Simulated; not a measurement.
**C$_{3}$H$_{9}$NSi: density, localisation and related maps**

The calculation's input:

```
crystal:
  periodic: [false, false, false]
  atoms:
    - {symbol: C, position_ang: [0.635022, -0.462910, 1.365710]}
    - {symbol: C, position_ang: [1.504708, 0.582451, 0.755644]}
    - {symbol: C, position_ang: [0.114902, 0.974190, 1.250418]}
    - {symbol: N, position_ang: [1.006660, -1.067970, 2.612548]}
    - {symbol: Si, position_ang: [-1.248781, 1.429134, 0.058795]}
    - {symbol: H, position_ang: [1.539855, -0.417824, 3.189244]}
    - {symbol: H, position_ang: [0.176904, -1.324199, 3.148833]}
    - {symbol: H, position_ang: [0.194312, -1.187017, 0.669354]}
    - {symbol: H, position_ang: [1.694565, 0.550804, -0.321798]}
    - {symbol: H, position_ang: [2.361725, 0.932123, 1.340701]}
    - {symbol: H, position_ang: [0.112365, 1.518510, 2.203316]}
    - {symbol: H, position_ang: [-1.149196, 0.540173, -1.138640]}
    - {symbol: H, position_ang: [-2.593923, 1.240099, 0.681943]}
    - {symbol: H, position_ang: [-1.145470, 2.848230, -0.398494]}
basis:
  gaussian:
    orbitals: def2-SVPD
hamiltonian:
  xc: pbe0
output:
  forces: true
  orbitals: {seedname: orbitals}
```

Command:

```sh
dft run input.yaml --threads 2 --pin off --max-ram 5220MiB --events-out events.jsonl --progress --plain --runs-dir runs
```

Geometry: B3LYP-D3(BJ)/def2-SVP.

Theory: isolated molecule in a Gaussian basis; Kohn-Sham density functional theory, functional PBE0.

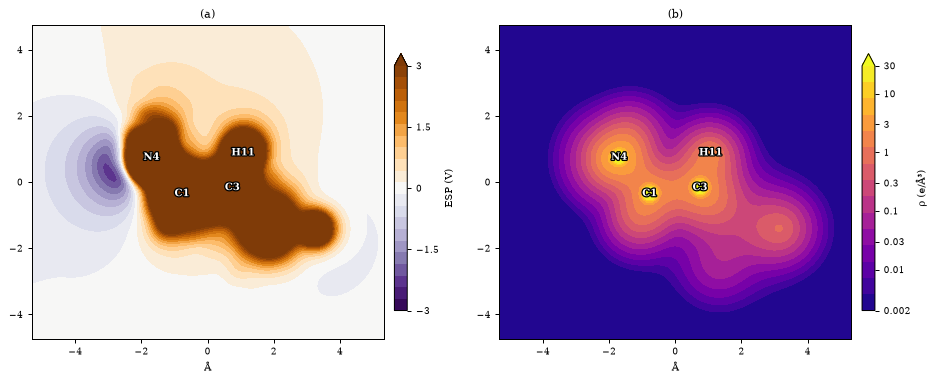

Figure 1. (a) electrostatic potential; (b) total electron density on the plane of atoms C3, C1 and N4.

Interpret the plot.

Answer. The section cuts through C, N and H sites. C–N (1.43 Å): ρ is about 2 e/Å³ halfway. C–C (1.53 Å): ρ at the midpoint is about 1.5 e/Å³. C–H (1.10 Å): ρ is about 1.9 e/Å³ halfway. In this plane, outside the dense part of the molecule, the potential is most negative (−2.3 V) near N4.

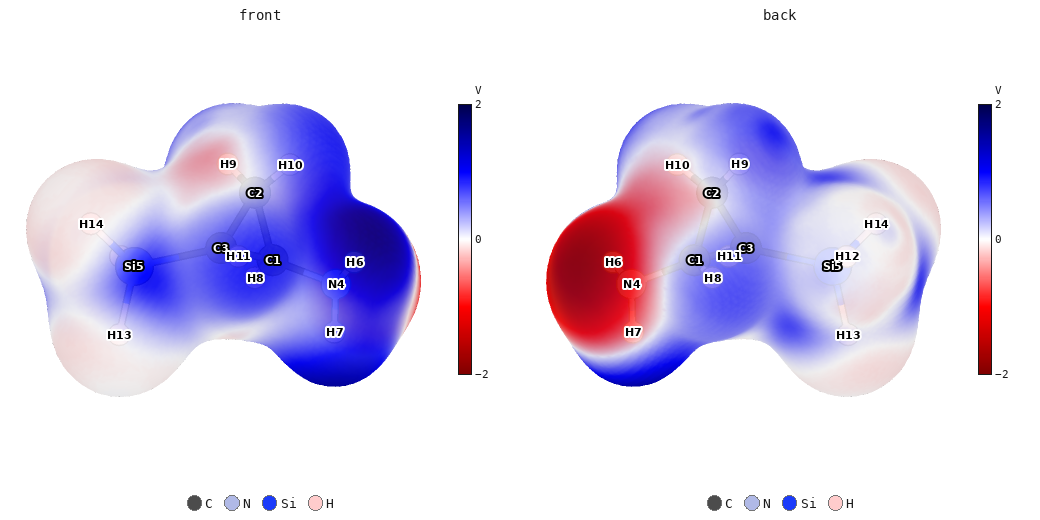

Figure 2. The electrostatic potential painted on the density surface at 0.002 e/bohr³, seen from the front and from behind; red is negative and blue positive.

Which sites attract a positive test charge, and which a negative one?

Answer. A positive charge is drawn to the negative regions and a negative charge to the positive ones. The most negative region (about −1.7 V, or −39 kcal/mol for a unit charge) lies over N4, the most positive (about +1.6 V, or +37 kcal/mol for a unit charge) over H6. N4 is a likely acceptor of a hydrogen bond.

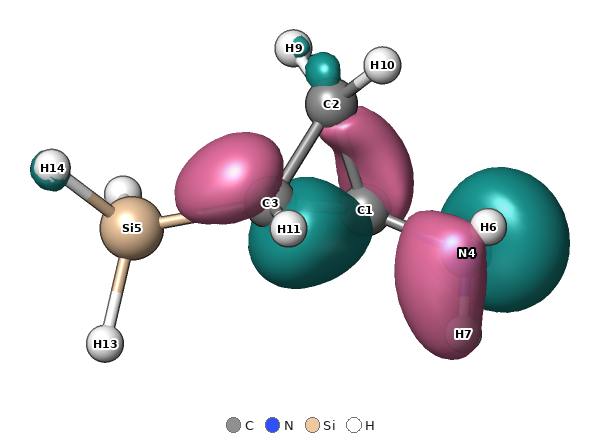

Figure 3. The HOMO at ±0.15 Å⁻³ᐟ² (teal and pink are the two phases), seen across its widest extent.

Where does this orbital lie, and at what energy?

Answer. By Hirshfeld shares it lies mainly on N4 (about 45 %), C3 (about 15 %) and C1 (about 15 %). Its energy is −6.69 eV.

The run behind this (14 atoms in its input) took 14 s on 2 threads of AMD EPYC (Zen 3). The host was shared, so the time is rough. The program was a development build.
